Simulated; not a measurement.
## C3H10OSi (SMILES C[Si](C)(C)O): methods side by side

C3H10OSi: 15 atoms, total charge 0, spin state singlet. As SMILES, `C[Si](C)(C)O`. The coordinates come from a PBE0-D4/def2-TZVP relaxation. This is one conformer, not always the lowest.

Each level gives the electronic atomisation energy (eV). The values are calculated. Electronic energies at fixed atoms, without zero-point motion or spin-orbit coupling.

| level | kind | program | value (eV) | less CCSD(T)/6-31G* | CPU time (all runs) |
| --- | --- | --- | --- | --- | --- |
| HF/6-31G* (spherical functions) | Hartree–Fock | unnamed code | 44.56 | -9.44 | 4.7 s |
| revPBE/6-31G* (spherical functions) | GGA | unnamed code | 57.93 | +3.93 | 14 s |
| r2SCAN/6-31G* (spherical functions) | meta-GGA | unnamed code | 59.20 | +5.20 | 29 s |
| r2SCAN0/6-31G* (spherical functions) | hybrid meta-GGA | unnamed code | 58.63 | +4.63 | 31 s |
| wB97X/6-31G* (spherical functions) | range-separated hybrid | unnamed code | 59.33 | +5.33 | 53 s |
| B2PLYP/6-31G* (spherical functions) | double hybrid | unnamed code | 57.43 | +3.43 | 19 s |
| PBE-QIDH/6-31G* (spherical functions) | double hybrid | unnamed code | 57.47 | +3.47 | 20 s |
| RPA@PBE/6-31G* (spherical functions) | RPA | unnamed code | 52.87 | -1.13 | 23 s |
| RPA@PBE0/6-31G* (spherical functions) | RPA | unnamed code | 53.49 | -0.51 | 25 s |
| CCSD(T)/6-31G* (spherical functions) | coupled cluster or CI | unnamed code | 54.00 | 0.00 | 46 s |

Differences are taken from CCSD(T)/6-31G* (spherical functions) for orientation; it has basis-set and higher-order errors of its own. Correlated wave functions underbind in double-zeta sets. The values span 44.56 to 59.33 eV. In so small a basis fixed costs decide the times, and correlated methods can beat functionals. Times are those of the runs behind each value, whatever else they computed, on shared processors: orders of magnitude only.

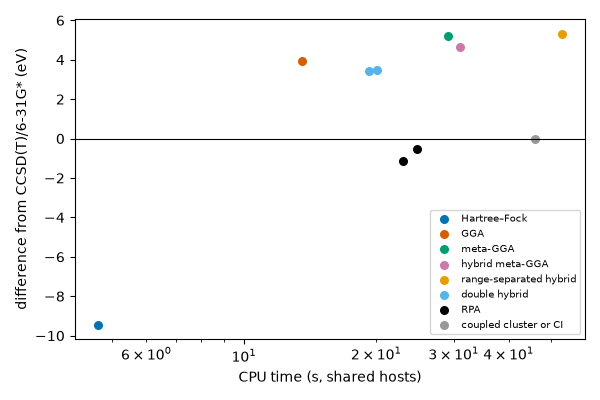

Difference from CCSD(T)/6-31G* against processor time, one point a level.

Hardware used for the timed runs behind this: one thread of Arm Neoverse V2. The hosts were shared with other jobs. The program was a development build.
